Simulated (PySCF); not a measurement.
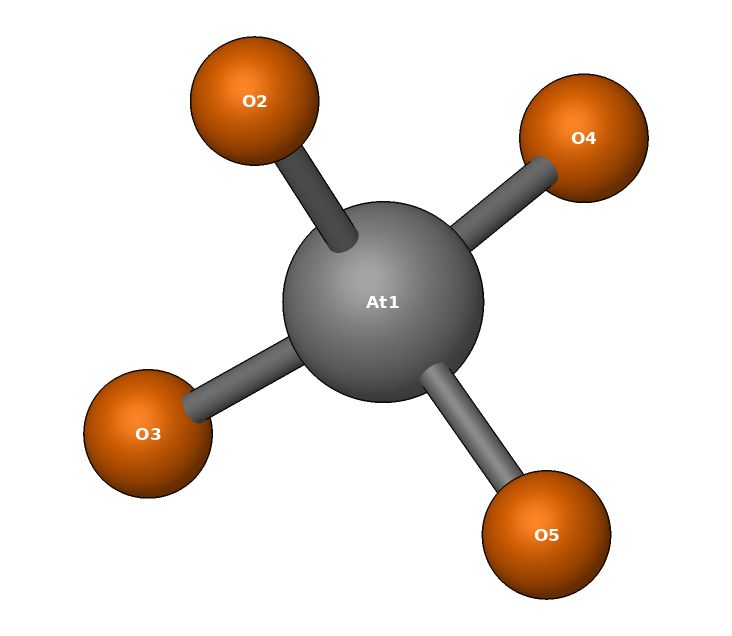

The questions are on atomic polar tensor charges. The species has charge −1 and is a spin singlet. The computed structure is the end point of a PBE0/def2-SVPD with core potentials optimisation. Method: RKS-based PBE0, At def2-SVPD with ECP60, O def2-SVPD; scalar-relativistic core potentials; density fitting (PySCF 2.14.0).

Give the atomic polar tensor charges atom by atom.

```csv
atom,value (e)
At1,1.77
O2,−0.69
O3,−0.69
O4,−0.69
O5,−0.69
```

Cost: the PySCF run behind this (5 atoms in its input) needed 23 s on 4 threads of Arm Neoverse V2. The host was shared with other jobs.
